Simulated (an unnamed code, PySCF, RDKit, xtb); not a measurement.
# Which structure has the formula C2HLiSe?

Only the formula C2HLiSe is given. Aim: find the structure of lowest free energy at 298.15 K, then its properties.

The funnel: GFN2-xTB relaxations, single points with a density functional, relaxations at r2SCAN-D4/def2-TZVP, harmonic vibrations, and a last energy at a higher level. All values are calculated.

7 further runs of the same task are left out: 7 set aside as unsound or not needed.

**1. Candidates**

All bonding patterns within simple valence rules are listed by program: one Lewis structure each, at most two rings and one unusual centre or charged pair. O–O, O–halogen and N–halogen bonds and N–N–N chains are not drawn. That gives 18 candidates.

c069 [Li][Se]C=[C]; c073 [Li][C](=[C])[SeH] (triplet); c135 [Li][C]#C[SeH]; c146 [Li][C]C=[Se]; c160 [Li][C]C=[Se] (triplet); c275 [Se]=[C]1[Li-][CH+]1; c283 [Li][C]1=C[Se]1; c298 [Li][Se]C=[C] (triplet); c318 [Li-]1[C+]2[Se][C@H]12; c332 [Li][Se]C#C; c438 [Li-]1[C]2=C[Se@+]12; c458 [Li][C]#[Se]#C; c563 [SeH][C]1=[C+][Li-]1; c654 [Li][C]([CH])=[Se]; c714 [Li][C]([CH])=[Se] (triplet); c975 [Li][CH]=C=[Se]; c979 [Li-]1[C+]=C[Se]1; c981 [Li][C](=[C])[SeH].

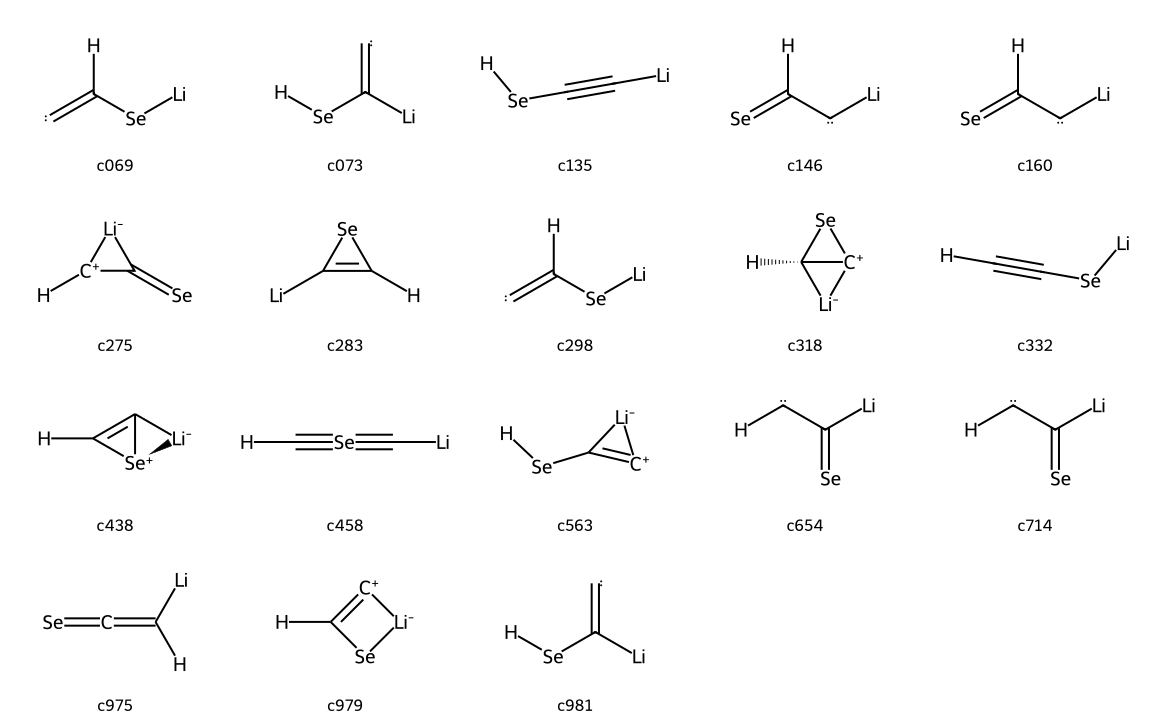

Structural formulas of the candidates.

Candidates are built by distance geometry, with a force field where one applies, in up to four conformers (letters a to d). 16 starts with atoms placed at random are added, to find patterns that the rules miss.

**2. Cheap relaxation of all starts**

All 36 starts are relaxed the same way. One of them, c283a (enumerated, embedded by distance geometry and UFF), in full:

start.xyz

```xyz
5
c283a
C     -0.414267     1.208478    -1.195263
C     -0.341610     2.235913    -0.156204
Li    -1.565014     0.285548    -2.606231
Se     1.224066     1.352071    -0.449192
H     -0.825533     3.022967     0.377705
```

Command:

```bash
$ xtb start.xyz --gfn 2 --opt
```

The program printed (excerpt; [...] marks lines left out):

```text
* xtb version 6.7.1
[...]
          :  # basis functions                  23          :
[...]
          :  # electrons                        16          :
[...]
          :  Hamiltonian                  GFN2-xTB          :
[...]
          :  net charge                          0          :
          :  unpaired electrons                  0          :
[...]
   *** convergence criteria satisfied after 17 iterations ***
[...]
   *** GEOMETRY OPTIMIZATION CONVERGED AFTER 20 ITERATIONS ***
[...]
   *** convergence criteria satisfied after 3 iterations ***
[...]
         ::                     SUMMARY                     ::
         :::::::::::::::::::::::::::::::::::::::::::::::::::::
         :: total energy              -8.145864720011 Eh    ::
         :: gradient norm              0.000497792560 Eh/a0 ::
         :: HOMO-LUMO gap              2.459379303264 eV    ::
         ::.................................................::
         :: SCC energy                -8.252013990120 Eh    ::
         :: -> isotropic ES            0.032585063219 Eh    ::
         :: -> anisotropic ES         -0.002305318636 Eh    ::
         :: -> anisotropic XC          0.007070165306 Eh    ::
         :: -> dispersion             -0.002623324631 Eh    ::
         :: repulsion energy           0.106149270109 Eh    ::
         :: add. restraining           0.000000000000 Eh    ::
         :: total charge              -0.000000000000 e     ::
         :::::::::::::::::::::::::::::::::::::::::::::::::::::
[...]
         8        2.0000           -0.3425215              -9.3205 (HOMO)
         9                         -0.2521410              -6.8611 (LUMO)
[...]
     #   Z          covCN         q      C6AA      α(0)
     1   6 C        2.519    -0.187    33.052     9.393
     2   6 C        2.930     0.041    27.079     8.534
     3   3 Li       1.582     0.536    33.479    17.500
     4  34 Se       2.487    -0.467   252.019    27.662
     5   1 H        0.927     0.077     2.008     2.216
[...]
     #   Z sym  total        # sym  WBO       # sym  WBO       # sym  WBO
 ---------------------------------------------------------------------------
     1   6 C    3.360 --     2 C    2.183     4 Se   0.685     3 Li   0.475
     2   6 C    3.949 --     1 C    2.183     5 H    0.930     4 Se   0.797
     3   3 Li   0.831 --     1 C    0.475     4 Se   0.291
     4  34 Se   1.795 --     2 C    0.797     1 C    0.685     3 Li   0.291
     5   1 H    0.994 --     2 C    0.930
 ---------------------------------------------------------------------------
[...]
molecular dipole:
                 x           y           z       tot (Debye)
 q only:       -1.232      -0.767      -1.219
   full:       -1.009      -0.928      -1.295       4.793
molecular quadrupole (traceless):
[...]
          | TOTAL ENERGY               -8.145864720011 Eh   |
          | GRADIENT NORM               0.000497792560 Eh/α |
          | HOMO-LUMO GAP               2.459379303264 eV   |
           -------------------------------------------------
[...]
```

**3. What the search left**

36 of the 36 relaxations converged; 28 ended on a minimum already found. 8 distinct structures remain:

```csv
label,start,SMILES after,spin,energy (kcal/mol),note
c615,random and drawn,[CH][C]1[Li][Se]1 ‡,singlet,0.0,
c841,random and drawn,[Li]1[C]2[CH][Se]12 ‡,singlet,22.0,
c981a,drawn,[Li][C]#C[SeH],singlet,28.2,bonds changed
c146b,drawn,[Li][C][CH][Se] ‡,singlet,46.5,
c160a,drawn,[CH][C][Li][Se] ‡,triplet,50.2,bonds changed
c160b,drawn,[Li][C][CH].[Se] ‡,triplet,61.0,fell apart
c073a,drawn,[Li]1[C][C]1.[SeH] ‡,triplet,100.8,loosely bound
c458a,drawn,[CH][Se]1[Li][C]1 ‡,singlet,127.9,bonds changed
```

‡ marks the bonded skeleton alone, with all bonds drawn single: no Lewis structure was assigned that passes a check against the bond lengths.

GFN2-xTB has no spin polarisation, so it can't rank spin states and is rough for open shells.

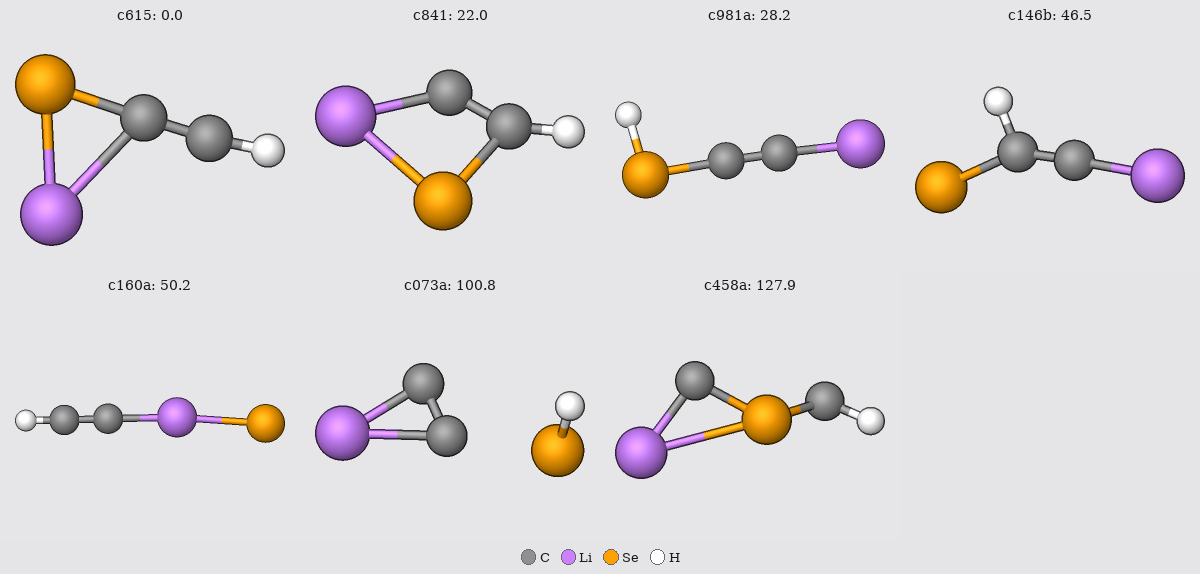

The 7 lowest minima that did not fall apart, with their GFN2-xTB energies in kcal/mol.

**4. Second filter: single points**

A choice of the minima (the low ones first, few conformers of a pattern, up to a cap) and the lowest that fell apart get a single point at r2SCAN-D4/def2-SVP on the tight-binding geometry, and one at HF/STO-3G for comparison. The lowest singlets are also tried as triplets at the same geometry (label ending in t). The first, c615:

input.yaml

```yaml
crystal:
  periodic: [false, false, false]
  atoms:
    - {symbol: C, position_ang: [0.556723, 0.025776, 0.225522]}
    - {symbol: C, position_ang: [0.287447, 0.660749, 1.216646]}
    - {symbol: Li, position_ang: [-0.894078, -1.734171, -0.298230]}
    - {symbol: Se, position_ang: [0.999752, -0.909577, -1.282611]}
    - {symbol: H, position_ang: [0.136236, 1.270602, 2.060232]}
basis:
  gaussian: {orbitals: def2-SVP}
magnetization: {spin_polarized: false}
hamiltonian: {xc: {name: r2SCAN}, dispersion: d4}
scf: {lower_state_search: off}
```

Command:

```bash
$ dft run input.yaml --threads 2 --pin off --max-ram 4350MiB --events-out events.jsonl --progress --plain --runs-dir runs
```

The program printed (excerpt; [...] marks lines left out):

```text
Warning: RAYON_NUM_THREADS=2 ignored (pool sized by the plan → 2); use --threads N
Functional definition: r2SCAN
  name "r2SCAN"
[...]
856 factors; their error is unknown
[...]
mean field -67632.44429029 eV, -2485.4464847507 hartree, gradient 5.6e-6 eV, S^2 0.000000; 0 other end points of the search recorded, 0 dependent functions left out
reference -67632.44430546 eV, -2485.4464853083 hartree; 25, 25 occupied and 49, 49 virtual orbitals, 856 factors
Total energy: -67632.46615565 eV, -2485.4472882882 hartree
Checks for a lower state left out: stability, starts, cluster_reference, orbital_swaps, neighbouring_geometries, increment
```

Run time: 2.9 s. Hardware: 2 threads of AMD EPYC (Zen 3), shared host.

Relative energies in kcal/mol, each column from its lowest structure that stays in one piece:

```csv
label,SMILES,spin,GFN2-xTB,HF/STO-3G,r2SCAN-D4/def2-SVP
c615,[CH][C]1[Li][Se]1 ‡,singlet,0.0,0.0,0.0
c841,[Li]1[C]2[CH][Se]12 ‡,singlet,22.0,25.0,26.4
c981a,[Li][C]#C[SeH],singlet,28.2,41.7,32.3
c146b,[Li][C][CH][Se] ‡,singlet,46.5,101.1,59.4
c160a,[CH][C][Li][Se] ‡,triplet,50.2,28.2,63.7
c841t,[Li]1[C]2[CH][Se]12 ‡,triplet,–,–,76.2
c615t,[CH][C]1[Li][Se]1 ‡,triplet,–,–,78.7
c160b,[Li][C][CH].[Se] ‡,triplet,61.0,68.9,78.8
c981at,[Li][C]#C[SeH],triplet,–,–,116.7
```

‡ marks the bonded skeleton alone, with all bonds drawn single: no Lewis structure was assigned that passes a check against the bond lengths.

**5. Third filter: density-functional geometries**

3 candidates are relaxed at r2SCAN-D4/def2-TZVP (chosen among the lowest in one piece). The first, c615:

input.yaml

```yaml
crystal:
  periodic: [false, false, false]
  atoms:
    - symbol: C
      position_ang: [0.556723, 0.025776, 0.225522]
    - symbol: C
      position_ang: [0.287447, 0.660749, 1.216646]
    - symbol: Li
      position_ang: [-0.894078, -1.734171, -0.298230]
    - symbol: Se
      position_ang: [0.999752, -0.909577, -1.282611]
    - symbol: H
      position_ang: [0.136236, 1.270602, 2.060232]
basis:
  gaussian:
    orbitals: def2-TZVP
hamiltonian:
  xc: {name: r2SCAN}
  dispersion: d4
scf:
  lower_state_search: off
relax:
  f_tol: 0.003
```

Command:

```bash
$ dft run input.yaml --threads 2 --pin off --max-ram 4350MiB --events-out events.jsonl --progress --plain --runs-dir runs
```

The program printed (excerpt; [...] marks lines left out):

```text
Warning: RAYON_NUM_THREADS=2 ignored (pool sized by the plan → 2); use --threads N
[...]
[... 2 set-up lines as earlier in the session ...]
[...]
920 factors; their error is unknown
[...]
mean field -67642.86177810 eV, -2485.8293203665 hartree, gradient 2.3e-6 eV, S^2 0.000000; 0 other end points of the search recorded, 0 dependent functions left out
[...]
reference -67642.86178996 eV, -2485.8293208025 hartree; 25, 25 occupied and 105, 105 virtual orbitals, 920 factors
relax step   1: F+E_penalty+E_count = -67642.88362829 eV  Δ(F+E_penalty+E_count) = +0.000e0 eV  max|allowed force component| = 1.166e0 eV/Å  Δτ_max = 0.0000 Å  (20 SCF iters, accepted)
[...]
relax step   3: F+E_penalty+E_count = -67643.03717293 eV  Δ(F+E_penalty+E_count) = -6.520e-2 eV  max|allowed force component| = 4.396e-1 eV/Å  Δτ_max = 0.1952 Å  (21 SCF iters, accepted)
[...]
relax step   9: F+E_penalty+E_count = -67643.11647376 eV  Δ(F+E_penalty+E_count) = -2.942e-5 eV  max|allowed force component| = 6.083e-3 eV/Å  Δτ_max = 0.0011 Å  (24 SCF iters, accepted)
[...]
relax step  10: F+E_penalty+E_count = -67643.11647565 eV  Δ(F+E_penalty+E_count) = -1.892e-6 eV  max|allowed force component| = 2.617e-3 eV/Å  Δτ_max = 0.0007 Å  (24 SCF iters, accepted)
Total energy: -67643.11648698 eV, -2485.8386807454 hartree
Atom 0 at     0.690269     0.027879     0.092567 Å, force    -0.001832    -0.000260     0.000067 eV/Å
Atom 1 at     0.170559     0.470185     1.119292 Å, force     0.000163    -0.000426     0.000168 eV/Å
Atom 2 at    -0.816925    -1.307261     0.106982 Å, force     0.000218     0.000367     0.000040 eV/Å
Atom 3 at     1.071915    -0.934288    -1.383631 Å, force     0.001707    -0.001418    -0.002617 eV/Å
Atom 4 at    -0.029738     1.056864     1.986349 Å, force    -0.000256     0.001736     0.002343 eV/Å
Dipole moment:    -1.003055    -0.422769     0.537090 e Å
Checks for a lower state left out: stability, starts, cluster_reference, orbital_swaps, neighbouring_geometries, increment
```

Run time: 60 s. Hardware: 2 threads of AMD EPYC (Zen 3), shared host.

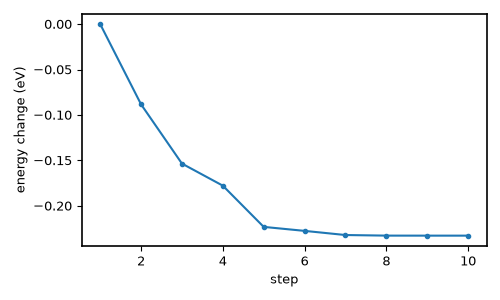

Energy along the run, all evaluated steps.

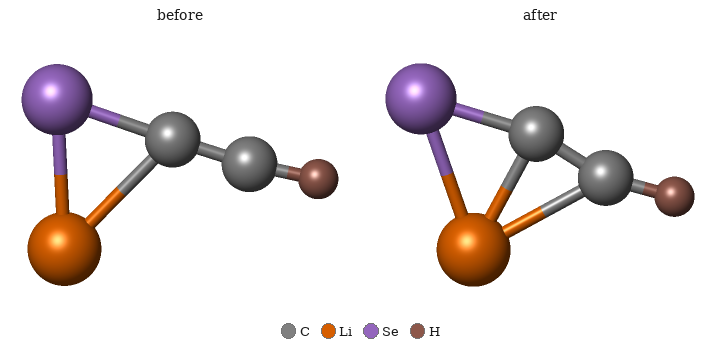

Before and after, at one scale.

After the run. Bond lengths: C1–C2 1.233 Å, C1–Li3 2.014 Å, C1–Se4 1.803 Å, Li3–Se4 2.435 Å, C2–H5 1.066 Å. Angles: C2–C1–Li3 85.2°, C2–C1–Se4 164.3°, Li3–C1–Se4 79.1°, C1–Li3–Se4 46.6°, C1–Se4–Li3 54.3°, C1–C2–H5 162.6°.

**6. After refinement**

```csv
label,spin,r2SCAN-D4/def2-SVP (kcal/mol),"r2SCAN-D4/def2-TZVP, relaxed (kcal/mol)",time,note
c615,singlet,0.0,0.0,60 s,rearranged to [CH]1[Li]2[Se][C]12 ‡
c841,singlet,26.4,30.2,45 s,
c981a,singlet,32.3,36.6,41 s,
```

‡ marks the bonded skeleton alone, with all bonds drawn single: no Lewis structure was assigned that passes a check against the bond lengths.

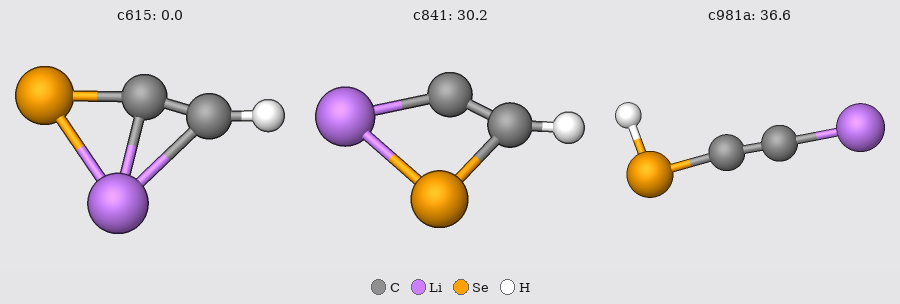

The relaxed structures, with energies at r2SCAN-D4/def2-TZVP in kcal/mol.

**7. Are they minima? Harmonic frequencies**

The lowest few in one piece go on as finalists. Harmonic vibrations at r2SCAN-D4/def2-TZVP test each finalist and give the zero-point energy and the thermal terms. The first, c615:

input.yaml

```yaml
crystal:
  periodic: [false, false, false]
  atoms:
    - {symbol: C, position_ang: [0.690269, 0.027879, 0.092567]}
    - {symbol: C, position_ang: [0.170559, 0.470185, 1.119292]}
    - {symbol: Li, position_ang: [-0.816925, -1.307261, 0.106982]}
    - {symbol: Se, position_ang: [1.071915, -0.934288, -1.383631]}
    - {symbol: H, position_ang: [-0.029738, 1.056864, 1.986349]}
basis:
  gaussian:
    orbitals: def2-TZVP
hamiltonian:
  xc: r2scan
  dispersion: d4
scf:
  lower_state_search: "off"
phonons: {}
```

Command:

```bash
$ dft run input.yaml --threads 2 --pin off --max-ram 4350MiB --events-out events.jsonl --progress --plain --runs-dir runs
```

The program printed (excerpt; [...] marks lines left out):

```text
Warning: RAYON_NUM_THREADS=2 ignored (pool sized by the plan → 2); use --threads N
[... 2 set-up lines as earlier in the session ...]
[...]
920 factors; their error is unknown
[...]
mean field -67643.09456797 eV, -2485.8378752366 hartree, gradient 5.1e-6 eV, S^2 0.000000; 0 other end points of the search recorded, 0 dependent functions left out
[...]
reference -67643.09457928 eV, -2485.8378756523 hartree; 25, 25 occupied and 105, 105 virtual orbitals, 920 factors
[...]
920 factors; their error is unknown
mean field -67643.09449878 eV, -2485.8378726940 hartree, gradient 3.8e-6 eV, S^2 0.000000; 0 other end points of the search recorded, 0 dependent functions left out
[...]
reference -67643.09451009 eV, -2485.8378731097 hartree; 25, 25 occupied and 105, 105 virtual orbitals, 920 factors
[...]
920 factors; their error is unknown
[...]
reference -67643.09449006 eV, -2485.8378723735 hartree; 25, 25 occupied and 105, 105 virtual orbitals, 920 factors
Total energy: -67643.11646079 eV, -2485.8386797829 hartree
Atom 0 at     0.690269     0.027879     0.092567 Å, force    -0.001804    -0.000417    -0.000138 eV/Å
Atom 1 at     0.170559     0.470185     1.119292 Å, force     0.000093    -0.000477     0.000180 eV/Å
Atom 2 at    -0.816925    -1.307261     0.106982 Å, force     0.000412     0.000519     0.000015 eV/Å
Atom 3 at     1.071915    -0.934288    -1.383631 Å, force     0.001562    -0.001342    -0.002385 eV/Å
Atom 4 at    -0.029738     1.056864     1.986349 Å, force    -0.000263     0.001717     0.002328 eV/Å
Dipole moment:    -1.003057    -0.422770     0.537090 e Å
Vibrations: 247.83 363.37 377.96 438.01 538.11 622.66 640.56 1975.02 3429.10 cm⁻¹, zero-point energy 0.535154 eV
Checks for a lower state left out: stability, starts, cluster_reference, orbital_swaps, neighbouring_geometries, increment
```

Run time: 2.9 min. Hardware: 2 threads of AMD EPYC (Zen 3), shared host.

**8. Zero-point energy and free-energy terms**

At 298.15 K and 1 atm, ideal gas, rigid rotor and harmonic oscillator:

```csv
label,SMILES,spin,point group,lowest mode (cm⁻¹),zero-point (kcal/mol),G − E (kcal/mol)
c615,[CH]1[Li]2[Se][C]12 ‡,singlet,Cs,248,12.3,-5.2
c841,[Li]1[C]2[CH][Se]12 ‡,singlet,Cs,79,12.0,-6.0
c981a,[Li][C]#C[SeH],singlet,Cs,102,10.4,-7.6
```

‡ marks the bonded skeleton alone, with all bonds drawn single: no Lewis structure was assigned that passes a check against the bond lengths.

**9. Energies at the top level**

Each finalist gets a single point at CCSD(T)/def2-TZVPP.

c615, CCSD(T)/def2-TZVPP:

input.yaml: that of step 7 with these lines changed.

```diff
@@ -9,9 +9,3 @@
 basis:
-  gaussian:
-    orbitals: def2-TZVP
-hamiltonian:
-  xc: r2scan
-  dispersion: d4
-scf:
-  lower_state_search: "off"
-phonons: {}
+  gaussian: {orbitals: def2-TZVPP}
+correlation: {method: ccsd_t, frozen_orbitals: {C: 1, H: 0, Se: 9, Li: 0}}
```

Command:

```bash
$ dft run input.yaml --threads 2 --pin off --max-ram 4350MiB --events-out events.jsonl --progress --plain --runs-dir runs
```

The program printed (excerpt; [...] marks lines left out):

```text
Warning: RAYON_NUM_THREADS=2 ignored (pool sized by the plan → 2); use --threads N
Functional definition: HF
  name "HF"
[...]
937 factors; integrals over basis functions are off by at most 7.0e-4 eV
[...]
mean field -67582.80476816 eV, -2483.6222659594 hartree, gradient 2.6e-6 eV, S^2 0.000000; 1 other end points of the search recorded, 0 dependent functions left out
11 core orbitals not correlated: weight in the atoms' cores, before any rotation towards them, 1.000 or more for the frozen orbitals, at most 0.000 for the correlated occupied ones
reference -67582.80476816 eV, -2483.6222659594 hartree; 14, 14 occupied and 118, 118 virtual orbitals, 937 factors
second order -16.75915470 eV of doubles, -0.00000000 eV of singles
cycle   1  -16.42607025 eV  change    3.3e-1 eV  update   1.1e-1
[...]
cycle   9  -17.00383817 eV  change    3.5e-6 eV  update   3.0e-5
perturbative correction -0.83466606 eV, -0.0306734121 hartree
Total energy: -67600.64327239 eV, -2484.2778188986 hartree
```

It took 60 s on 2 threads of AMD EPYC (Zen 3), shared host; peak memory 0.91 GiB.

**10. c841 at CCSD(T)/def2-TZVPP**

input.yaml

```yaml
crystal:
  periodic: [false, false, false]
  atoms:
    - symbol: C
      position_ang: [1.292832, 0.053408, -0.591400]
    - symbol: C
      position_ang: [0.886259, -0.096420, 0.608180]
    - symbol: Li
      position_ang: [-0.804199, 0.197806, 1.579294]
    - symbol: Se
      position_ang: [-0.621722, 0.687465, -0.825464]
    - symbol: H
      position_ang: [2.043942, -0.000121, -1.356659]
basis:
  gaussian:
    orbitals: def2-TZVPP
correlation:
  method: ccsd_t
  frozen_orbitals: {C: 1, H: 0, Se: 9, Li: 0}
```

Command:

```bash
$ dft run input.yaml --threads 2 --pin off --max-ram 4350MiB --events-out events.jsonl --progress --plain --runs-dir runs
```

The program printed (excerpt; [...] marks lines left out):

```text
Warning: RAYON_NUM_THREADS=2 ignored (pool sized by the plan → 2); use --threads N
[... 2 set-up lines as earlier in the session ...]
[...]
937 factors; integrals over basis functions are off by at most 9.7e-4 eV
[...]
mean field -67581.61512627 eV, -2483.5785474263 hartree, gradient 2.6e-6 eV, S^2 0.000000; 1 other end points of the search recorded, 0 dependent functions left out
11 core orbitals not correlated: weight in the atoms' cores, before any rotation towards them, 1.000 or more for the frozen orbitals, at most 0.000 for the correlated occupied ones
reference -67581.61512627 eV, -2483.5785474263 hartree; 14, 14 occupied and 118, 118 virtual orbitals, 937 factors
second order -16.59011247 eV of doubles, -0.00000000 eV of singles
cycle   1  -16.36977477 eV  change    2.2e-1 eV  update   1.1e-1
[...]
cycle  11  -16.95927171 eV  change   -9.3e-6 eV  update   1.4e-5
perturbative correction -0.84906028 eV, -0.0312023898 hartree
Total energy: -67599.42345826 eV, -2484.2329915561 hartree
```

Wall time 53 s (2 threads of AMD EPYC (Zen 3), shared host); peak memory 0.91 GiB.

(Continued in part 2 of 2.)
